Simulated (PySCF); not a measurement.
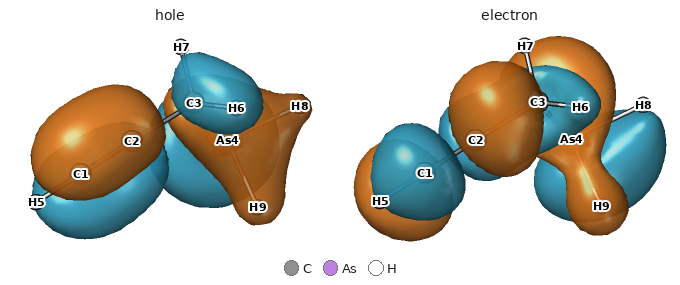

Figure. C$_{3}$H$_{5}$As, SMILES `C#CC[AsH2]`. Leading natural transition orbital pair of S₂ (full linear response singlet states); the surfaces enclose about 78 % of each orbital's density.

Method: ωB97X/def2-SVP; geometry: GFN2-xTB; program: PySCF. No frequency check shows the geometry to be a minimum. GFN2-xTB bond lengths at metals and heavier atoms can be off by up to 0.1 Å and shapes distorted, which carries into these values. Without diffuse functions Rydberg states are missing, so the states' numbers hold for this basis only.

Geometry (Å), atoms numbered from 1:

```
C1      -2.7944   -0.5135   -0.0015
C2      -1.8163    0.1783    0.0015
C3      -0.6165    0.9767    0.0150
As4      1.0127   -0.1895   -0.0578
H5      -3.6682   -1.0941   -0.0042
H6      -0.5917    1.5967    0.9155
H7      -0.6040    1.6320   -0.8630
H8       1.9252    0.9179    0.4031
H9       0.8829   -0.6464    1.3669
```

> Where does the state lie, and where do hole and electron sit?

6.84 eV (181 nm), f = 0.135 (bright); the leading pair carries 66 %; hole on C1 (31 %), As4 (27 %) and C2 (24 %), electron on As4 (26 %), C1 (25 %) and C2 (23 %) (shares are of the whole state, not of the leading pair alone); their centroids lie 0.1 Å apart; S₃ lies within 0.1 eV of it. In canonical orbitals it is mainly HOMO → LUMO (47 %). The HOMO–LUMO gap is 12.03 eV.

The PySCF run behind this (9 atoms in its input) took 8.5 min on one thread of Intel Xeon at 2.5 GHz (Skylake/Cascade Lake). The host was shared with other jobs, which can slow a run.
